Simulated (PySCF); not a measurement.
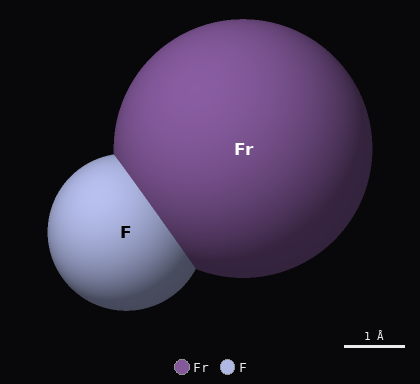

A diatomic species, drawn at its PBE/cc-pVTZ-DK/X2C bond length. Charge 0, singlet. Program: PySCF 2.14.0; spin-free X2C-1e, Gaussian nucleus.

Give the equilibrium distance, the harmonic wavenumber and the dissociation energy to ground-configuration atoms with PBE/cc-pVTZ-DK/X2C; PBE0/cc-pVTZ-DK/X2C.

The species is FrF.

```tsv
level	r_e (Å)	ω_e (cm⁻¹)	D_e (eV)
PBE/cc-pVTZ-DK/X2C	2.397	355	5.29
PBE0/cc-pVTZ-DK/X2C	2.392	361	4.94
```
